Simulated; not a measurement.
# Mg2CdO3: a trial structure relaxed, part 2 of 2

Aim: relax a trial structure of Mg2CdO3 and see where it ends.

DFT PBE, scalar-relativistic, plane waves, PAW. Earlier steps stand in the parts before.

## (4) Relaxation on the finer mesh

The end of the coarse run is made exact in the group found at a tolerance of 0.06 Å and reduced to its primitive cell.

input.yaml reads:

```yaml
crystal:
  lattice:
    - [-1.5879961128, 1.5879961128, 6.6798572234]
    - [1.5879961128, -1.5879961128, 6.6798572234]
    - [1.5879961128, 1.5879961128, -6.6798572234]
  atoms:
    - { symbol: Mg, position: [0.670255205, 0.670255205, 0.0] }
    - { symbol: Mg, position: [0.329744795, 0.329744795, 0.0] }
    - { symbol: Cd, position: [0.0, 0.0, 0.0] }
    - { symbol: O, position: [0.1749211041, 0.1749211041, 0.0] }
    - { symbol: O, position: [0.8250788959, 0.8250788959, 0.0] }
    - { symbol: O, position: [0.5, 0.5, 0.0] }
basis:
  ecutwfc: 420
kpoints:
  mp_grid: { grid: [12, 12, 12] }
hamiltonian:
  xc: pbe
scf:
  occupations: { method: gaussian, width: 0.02 }
output:
  forces: true
  stress: true
  eigenvalues: true
  write_density: true
  write_potential: true
  elf: true
  volumetric_format: npy
relax:
  adjacent_minimum: "off"
  f_tol: 0.01
  max_steps: 80
  cell: { stress_tol: 0.05 }
```

Command:

```sh
> dft run input.yaml --threads 1 --pin off --max-ram 2560MiB --backend cpu --events-out ev --progress --plain --runs-dir out
```

Log:

```text
Warning: RAYON_NUM_THREADS=1 ignored (pool sized by the plan → 1); use --threads N
basis.fft_grid_basis auto: the FFT boxes are laid along the combinations [[1, -1, 0], [0, 1, 0], [1, 0, 1]] of the cell's own vectors, 4.492, 7.047 and 3.176 Å long. The dense box has 32×48×24 points. Along the cell's own vectors, as sized, it would have 48×48×48, 3.00 times as many. Of the 16 symmetry operations that the crystal satisfies within crystal.symmetry.tolerance (time reversal apart; of a slab, those that keep its plane) the dense box along the cell's own vectors carries 16, and the one as laid loses 14 of those. basis.fft_grid_basis: typed keeps the cell's own vectors: state it where this run's energies or levels are differenced outside the engine with another run's, or held beside a run that keeps those vectors. Those combinations have planes normal to reciprocal vector 3, as the cell's own vectors have. Each planar average written beside output.write_density, output.write_potential has a row for each plane of the box: 24. The volumetric files lie along those combinations, not along the cell's own vectors: a cube or XSF file states them, and fields.json those of NumPy files.
Engine: dft, aarch64-unknown-linux-gnu
Pseudopotentials: kind: paw
Pseudopotential: Mg, paw, valence charge 10, recommended cutoff 420 eV (normal), Mg.paw
Pseudopotential: Cd, paw, valence charge 20, recommended cutoff 420 eV (normal), Cd.paw
Pseudopotential: O, paw, valence charge 6, recommended cutoff 420 eV (normal), O.paw
Functional definition: PBE
  parameter kappa = 0.804
  parameter beta = 0.06672455060314922
  exchange = pbe_x(kappa = kappa, mu = beta*pi^2/3)
  correlation = pbe_c(beta = beta)
Crystal: 6 atoms, lattice volume = 67.379 Å³
Basis set: ecut = 420 eV, 1331 PW (Γ), FFT grids on a1−a2, a2, a1+a3, exchange–correlation on 64×96×48 points (8 copies of the dense FFT grid, shifted against one another)
Bands: 35, of which v1, the nominal top of the filled ones, is band 29 counted from 1 (28 counted from 0)
Symmetry: 16 space group operations
Space group: I4/mmm (ITA 139), of the structure as read, at distance tolerance 4.1e-5 Å
k-points: 163 of 1728
Non-local potential: Mg, projectors of the file, l = 0: 3, l = 1: 2, l = 2: 1
Non-local potential: Cd, projectors of the file, l = 0: 3, l = 1: 2, l = 2: 2, l = 3: 1
Non-local potential: O, projectors of the file, l = 0: 2, l = 1: 2, l = 2: 1
PAW form: soft (Blöchl's): semilocal exchange-correlation on the pseudo side does not see the compensation charge
PAW one-centre angular grid: Mg, 110 points (default); XC on 64 Gauss nodes
PAW one-centre angular grid: Cd, 590 points (default); XC on 64 Gauss nodes
PAW one-centre angular grid: O, 110 points (default); XC on 64 Gauss nodes
Initial density: superposition of atomic densities (neutral atoms: chi_scale 0, normalization atom), corrected by the library's trained network
Initial wavefunctions: pseudopotential atomic-orbital guess
Functional: x = pbe(κ = 0.804, μ = 0.2195149727645171), c = pbe(β = 0.06672455060314922)
SCF iter   1: F=—  HF=-13809.072881 eV  |F-HF|=—  |Δ(HF+E_count)|=         —  Δρ=1.46e-3  dr2=3.17e-3  ethr=1.77e-3  ⟨swp⟩=6.0  Hψ=21391  notcnv=0
preconditioner: auto → Resta (q_TF=auto, 2.661 Å⁻¹)  ε∞=4.5  [insulator: Δε(μ)=1.170 eV  Ē_g=14.146 eV  σ=0.020 eV  W_gap=1.00  n_scr=20 (ndim 8)  ℏωp=26.4 eV  f_vac=0.000  D(μ)=0.00/eV (n_scr^D=0)  ε∞_Penn≈4.5]
SCF iter   2: F=—  HF=-13809.073913 eV  |F-HF|=—  |Δ(HF+E_count)|=   1.03e-3  Δρ=6.38e-4  dr2=1.03e-3  ethr=5.47e-6  ⟨swp⟩=2.1  Hψ=9853  notcnv=0  defer=170
SCF iter   3: F=—  HF=-13809.073743 eV  |F-HF|=—  |Δ(HF+E_count)|=   1.70e-4  Δρ=2.07e-4  dr2=8.94e-5  ethr=1.78e-6  ⟨swp⟩=2.0  Hψ=7397  notcnv=0  defer=170
SCF iter   4: F=—  HF=-13809.074041 eV  |F-HF|=—  |Δ(HF+E_count)|=   2.98e-4  Δρ=8.21e-5  dr2=8.39e-6  ethr=1.54e-7  ⟨swp⟩=2.0  Hψ=7567  notcnv=0  defer=172
SCF iter   5: F=—  HF=-13809.074039 eV  |F-HF|=—  |Δ(HF+E_count)|=   1.92e-6  Δρ=3.64e-5  dr2=6.18e-7  ethr=1.45e-8  ⟨swp⟩=2.1  Hψ=7554  notcnv=0  defer=172
SCF iter   6: F=-13809.074039 eV  HF=-13809.074039 eV  |F-HF|=1.56e-9  |Δ(HF+E_count)|=   1.10e-7  Δρ=8.11e-6  dr2=4.28e-8  ethr=1.72e-10  ⟨swp⟩=12.0  Hψ=39722  notcnv=0
SCF 1 converged in 6 iterations: F = -13809.074039 eV  dr2 = 4.28e-8
relax step   1: F+E_penalty+E_count = -13809.07403876 eV  Δ(F+E_penalty+E_count) = +0.000e0 eV  max|allowed force component| = 4.693e-3 eV/Å  Δτ_max = 0.0000 Å  P = -0.035 GPa  Ω = 67.379 Å³  (6 SCF iters, dr2 threshold 1.00e-7 eV, accepted)
Crystal: 6 atoms, lattice volume = 67.365 Å³
Initial density: handed on by an earlier stage of this run
Initial wavefunctions: those handed on with the density
iter 1 solved again at ethr=9.73e-10 eV; its pass at ethr=3.10e-3 eV (dr2=5.64e-7 eV) is discarded
SCF iter   1: F=—  HF=-13809.073765 eV  |F-HF|=—  |Δ(HF+E_count)|=         —  Δρ=3.67e-5  dr2=5.50e-7  ethr=9.73e-10  ⟨swp⟩=2.1  Hψ=24575  notcnv=0
preconditioner: auto → Resta (q_TF=auto, 2.661 Å⁻¹)  ε∞=4.5  [insulator: Δε(μ)=1.135 eV  Ē_g=14.131 eV  σ=0.020 eV  W_gap=1.00  n_scr=20 (ndim 8)  ℏωp=26.4 eV  f_vac=0.000  D(μ)=0.00/eV (n_scr^D=0)  ε∞_Penn≈4.5]
SCF iter   2: F=—  HF=-13809.074095 eV  |F-HF|=—  |Δ(HF+E_count)|=   3.30e-4  Δρ=2.25e-5  dr2=2.89e-7  ethr=9.48e-10  ⟨swp⟩=2.0  Hψ=10252  notcnv=0
SCF iter   3: F=—  HF=-13809.074095 eV  |F-HF|=—  |Δ(HF+E_count)|=   3.99e-8  Δρ=7.21e-6  dr2=2.30e-8  ethr=4.98e-10  ⟨swp⟩=2.0  Hψ=9131  notcnv=0
iter 4 did not close the SCF: its close was put off for the readings that it lacked (scf_convergence_deferred on its scf_iter line)
SCF iter   4: F=-13809.074095 eV  HF=-13809.074095 eV  |F-HF|=9.79e-10  |Δ(HF+E_count)|=   3.11e-9  Δρ=3.52e-6  dr2=4.37e-9  ethr=3.97e-11  ⟨swp⟩=2.8  Hψ=10872  notcnv=0
iter 5 did not close the SCF: its close was put off for the readings that it lacked (scf_convergence_deferred on its scf_iter line)
SCF iter   5: F=-13809.074095 eV  HF=-13809.074095 eV  |F-HF|=1.04e-10  |Δ(HF+E_count)|=   2.00e-9  Δρ=7.96e-7  dr2=3.16e-10  ethr=7.54e-12  ⟨swp⟩=2.0  Hψ=8441  notcnv=0
SCF iter   6: F=-13809.074095 eV  HF=-13809.074095 eV  |F-HF|=1.82e-11  |Δ(HF+E_count)|=  1.75e-10  Δρ=2.63e-7  dr2=2.97e-11  ethr=1.00e-12  ⟨swp⟩=4.2  Hψ=28881  notcnv=0
SCF 2 converged in 6 iterations: F = -13809.074095 eV  dr2 = 2.97e-11
relax step   2: F+E_penalty+E_count = -13809.07409471 eV  Δ(F+E_penalty+E_count) = -5.595e-5 eV  max|allowed force component| = 2.734e-3 eV/Å  Δτ_max = 0.0003 Å  P = -0.006 GPa  Ω = 67.365 Å³  energy of the carried Pulay correction = +4.966e-5 eV  (6 SCF iters, accepted)
Initial wavefunctions: pseudopotential atomic-orbital guess (no wavefunctions were taken with the density)
iter 1 solved again at ethr=3.22e-8 eV; its pass at ethr=3.10e-3 eV (dr2=1.86e-5 eV) is discarded
SCF iter   1: F=—  HF=-13809.073703 eV  |F-HF|=—  |Δ(HF+E_count)|=         —  Δρ=1.40e-5  dr2=7.08e-8  ethr=3.22e-8  ⟨swp⟩=4.0  Hψ=37550  notcnv=0
preconditioner: auto → Resta (q_TF=auto, 2.661 Å⁻¹)  ε∞=4.5  [insulator: Δε(μ)=1.134 eV  Ē_g=14.131 eV  σ=0.020 eV  W_gap=1.00  n_scr=20 (ndim 8)  ℏωp=26.4 eV  f_vac=0.000  D(μ)=0.00/eV (n_scr^D=0)  ε∞_Penn≈4.5]
SCF iter   2: F=—  HF=-13809.074042 eV  |F-HF|=—  |Δ(HF+E_count)|=   3.39e-4  Δρ=6.70e-6  dr2=1.66e-8  ethr=1.22e-10  ⟨swp⟩=3.0  Hψ=13606  notcnv=0
SCF iter   3: F=—  HF=-13809.074042 eV  |F-HF|=—  |Δ(HF+E_count)|=   1.68e-9  Δρ=4.25e-6  dr2=6.65e-9  ethr=2.86e-11  ⟨swp⟩=1.0  Hψ=5706  notcnv=0
SCF iter   4: F=—  HF=-13809.074042 eV  |F-HF|=—  |Δ(HF+E_count)|=   2.03e-9  Δρ=2.03e-6  dr2=1.57e-9  ethr=1.15e-11  ⟨swp⟩=2.6  Hψ=8531  notcnv=0
SCF iter   5: F=—  HF=-13809.074042 eV  |F-HF|=—  |Δ(HF+E_count)|=  7.13e-10  Δρ=1.21e-6  dr2=5.96e-10  ethr=2.70e-12  ⟨swp⟩=1.0  Hψ=5712  notcnv=0
SCF iter   6: F=—  HF=-13809.074042 eV  |F-HF|=—  |Δ(HF+E_count)|=  1.13e-10  Δρ=9.37e-7  dr2=3.47e-10  ethr=1.03e-12  ⟨swp⟩=1.0  Hψ=5705  notcnv=0
SCF iter   7: F=—  HF=-13809.074042 eV  |F-HF|=—  |Δ(HF+E_count)|=  1.42e-10  Δρ=5.30e-7  dr2=1.12e-10  ethr=1.00e-12  ⟨swp⟩=1.0  Hψ=5705  notcnv=0
SCF iter   8: F=-13809.074042 eV  HF=-13809.074042 eV  |F-HF|=0.00e0  |Δ(HF+E_count)|=  6.18e-11  Δρ=1.30e-7  dr2=6.90e-12  ethr=1.00e-12  ⟨swp⟩=5.0  Hψ=23169  notcnv=0
SCF 3 converged in 8 iterations: F = -13809.074042 eV  dr2 = 6.90e-12
relax step   3: F+E_penalty+E_count = -13809.07404233 eV  Δ(F+E_penalty+E_count) = +5.238e-5 eV  max|allowed force component| = 2.737e-3 eV/Å  Δτ_max = 0.0000 Å  P = -0.007 GPa  Ω = 67.365 Å³  stress off target by 4.45e-2 GPa  SCF on the basis re-selected at this cell (its energy is not comparable with the rows above)  (8 SCF iters)
basis re-selected at this cell: Δ(F+E_penalty+E_count) = +5.238e-5 eV, ΔP = -0.001 GPa vs the last step (what re-selecting the basis moved, of the pressure what is left beyond the Pulay correction that the steps carried, after the strain that the cell walked since its last selection, with what the two solves' SCF thresholds leave and, on support functions, any second-order correction that the steps lacked; it is no measure of the basis error at this ecutwfc). This SCF's stress stands 4.45e-2 GPa from its target on what of the cell is left free (relax.cell.stress_tol is 5.00e-2 GPa) and its largest allowed force component is 2.74e-3 eV/Å (relax.f_tol is 1.00e-2 eV/Å): within both
SCF converged after 8 iterations
Free energy (F): -13809.074042 eV
Harris-Foulkes:  -13809.074042 eV  (|F-HF|=0.00e0)
Internal energy: -13809.074042 eV  (E = F + TS)
E sigma→0 (E₀):  -13809.074042 eV
Fermi energy:    10.578250 eV
--- Per-component energies (eV) ---
  E_band       = -994.322843
  E_kinetic    = 1187.507619
  E_local      = -6736.182425  (includes V_loc(G=0)·N_el)
  E_nonlocal   = 369.587239
  E_hartree    = 2737.400521
  E_xc         = -459.467897
  E_vxc        = -583.527739  (∫ρ·V_xc dr)
  E_paw        = -5144.273550  (= ΣΔE_a)
  E_vpaw       = -706.515830  (= ΣTr[D̂ρ^β])
  E_aug_tail   = 0.007315  (compensation charges beyond the density's cutoff)
  E_ewald      = -5763.652864
  E_smearing   = -0.000000  (= −TS)
  E_closure    = 0.000000  (closes the sum)
  Σ components = -13809.074042   (vs F -13809.074042, Δ=0.00e0)
--- Forces (eV/Å), atoms counted from 1 ---
  atom   1  Mg     0.00000000    -0.00000000    -0.00273693
  atom   2  Mg     0.00000000     0.00000000     0.00273693
  atom   3  Cd     0.00000000    -0.00000000    -0.00000000
  atom   4  O      0.00000000    -0.00000000    -0.00088337
  atom   5  O      0.00000000     0.00000000     0.00088337
  atom   6  O      0.00000000     0.00000000    -0.00000000
  max |Σ_I F_I| component: 8.67e-19 eV/Å
--- Stress (GPa, compression-positive) ---
        0.011298       0.000000      -0.000000
        0.000000       0.011298       0.000000
       -0.000000      -0.000000      -0.044475
  P = ⅓ Tr σ = -0.0073 GPa (-0.073 kbar)
--- Band table (eV; the first three rows and the last of 163) ---
  k-point 0: bands = ["-90.5288", "-64.0048", "-64.0016", "-51.6472", "-51.6285", "-51.6285", "-30.7653", "-30.7590", "-30.7590", "-30.7492", "-30.7492", "-30.7431", "-7.9220", "-7.2538", "-6.6601", "2.6724", "3.0864", "3.4294", "3.4294", "3.5878", "5.5377", "6.5956", "7.5229", "7.5229", "7.9998", "7.9998", "8.6265", "8.8107", "8.8107", "11.1449", "15.6806", "16.2538", "18.3428", "20.3345", "20.4824"]
  k-point 1: bands = ["-90.5287", "-64.0045", "-64.0016", "-51.6470", "-51.6295", "-51.6295", "-30.7654", "-30.7604", "-30.7602", "-30.7502", "-30.7502", "-30.7427", "-7.8452", "-7.2051", "-6.6395", "2.7024", "3.0598", "3.3029", "3.3784", "3.4008", "5.6981", "6.2140", "7.4733", "7.8231", "7.9549", "8.1202", "8.3110", "8.6119", "8.7256", "11.8450", "16.0177", "16.3882", "18.5759", "20.1974", "20.3668"]
  k-point 2: bands = ["-90.5285", "-64.0039", "-64.0015", "-51.6465", "-51.6324", "-51.6323", "-30.7666", "-30.7637", "-30.7632", "-30.7528", "-30.7520", "-30.7424", "-7.6494", "-7.0800", "-6.5893", "2.7222", "2.8067", "3.0745", "3.2617", "3.3215", "5.9940", "5.9995", "7.2823", "7.3872", "7.4408", "7.9323", "8.5133", "8.5148", "8.8053", "13.2352", "16.7089", "16.8994", "19.1149", "19.6614", "19.9825"]
  k-point 162: bands = ["-90.5288", "-64.0048", "-64.0016", "-51.6472", "-51.6285", "-51.6285", "-30.7649", "-30.7590", "-30.7590", "-30.7492", "-30.7492", "-30.7434", "-7.8143", "-7.4002", "-6.6384", "2.6723", "3.3133", "3.4331", "3.4331", "3.5878", "5.2708", "7.2297", "7.4192", "7.4192", "7.4774", "8.1171", "8.1171", "8.8019", "8.8019", "12.6588", "14.0001", "16.5476", "18.3316", "19.8578", "20.7577"]
--- Relaxed structure (2 steps of the walk, 2 accepted, 1 SCFs on fresh bases) ---
  F+E_penalty+E_count = -13809.07404233 eV   max|allowed force component| = 2.737e-3 eV/Å   (the final SCF, on the basis selected at the relaxed cell)
  cell:  # Å, volume = 67.3650 Å³
    - [-1.5879583551428764, 1.5879583551428764, 6.6787610502857]
    - [1.5879583551428764, -1.5879583551428764, 6.6787610502857]
    - [1.5879583551428764, 1.5879583551428764, -6.6787610502857]
  atoms:
    - { symbol: Mg, position: [0.6702345428885461, 0.6702345428885461, -3.910921718752724e-37] }
    - { symbol: Mg, position: [0.3297654571114538, 0.3297654571114538, 5.5641189121687015e-37] }
    - { symbol: Cd, position: [-1.690720662485847e-22, -1.6907206624858495e-22, 5.305035769916944e-38] }
    - { symbol: O, position: [0.17491796311676253, 0.17491796311676253, -3.910921718752722e-37] }
    - { symbol: O, position: [0.8250820368832376, 0.8250820368832376, -3.910921718752721e-37] }
    - { symbol: O, position: [0.5, 0.5, 5.638142667097775e-37] }
```

Wall time 2.6 min (1 thread of Arm Neoverse N1, shared host); peak memory 0.56 GiB.

Relaxation path:

| step | energy from step 1 (eV/cell) | largest force component (eV/Å) | pressure (GPa) | volume (Å³) |
| --- | --- | --- | --- | --- |
| 1 | 0.0000 | 0.0047 | -0.03 | 67.38 |
| 2 | -0.0001 | 0.0027 | -0.01 | 67.36 |
| 3 | 0.0000 | 0.0027 | -0.01 | 67.36 |

Step 1 is the start. Step 3 repeats the geometry before it on a plane-wave basis chosen anew for that cell, so its energy need not be comparable with the rows above.

Lengths and angles in the start's conventional setting:

|  | before | after | change |
| --- | --- | --- | --- |
| a (Å) | 3.176 | 3.176 | 0.0 % |
| b (Å) | 3.176 | 3.176 | 0.0 % |
| c (Å) | 13.360 | 13.358 | 0.0 % |
| volume (Å³/atom) | 11.23 | 11.23 | 0.0 % |
| shortest distance (Å) | 2.068 | 2.068 | 0.0 % |
| space group (0.01 Å) | I4/mmm | I4/mmm | same |

The run keeps the 16 symmetry operations of the start, so it could not have lowered the symmetry.

Axes a, b and c in the maps are those of this run's conventional cell (a, b, c = 3.176, 3.176, 13.358 Å).

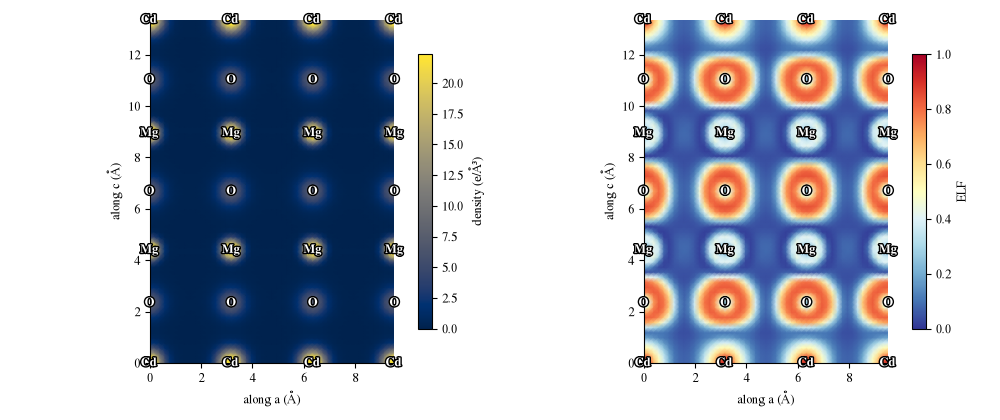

Density (left) and ELF (right) in a lattice plane of the grid's cell (edges 3.18 and 13.36 Å, at 0.000 of the third edge), which holds Mg and Cd and O. Only atoms in the plane are labelled; the density scale stops at 22.36 e/Å³. Both are smooth fields of the valence electrons: close to the nuclei they are not physical.

Outside the cores ELF peaks at 0.84 in the shell around O, 0.6 Å from O.

## (5) Results

This closing draws on all 2 parts. Changes of volume or cell count from the first structure of part 1.

| quantity | value |
| --- | --- |
| symmetry at the end (tolerance 0.02 Å) | space group I4/mmm (No. 139) |
| conventional cell | a = 3.176 Å, b = 3.176 Å, c = 13.358 Å, α = 90.00°, β = 90.00°, γ = 90.00° |
| volume | 11.23 Å³/atom |
| energy over the elements (uncorrected; H, N, O, F and Cl as molecules) | -2.02 eV/atom |
| gap on the mesh | 1.13 eV |

**Reading.** The space group I4/mmm (No. 139) is kept, and the volume per atom shrinks by 20.9 % from the first guess. A negative formation energy is needed for stability but isn't enough; other structures and compounds were not set against it here. No finished test with a distortion of lower symmetry is shown, so the end may be a saddle point.
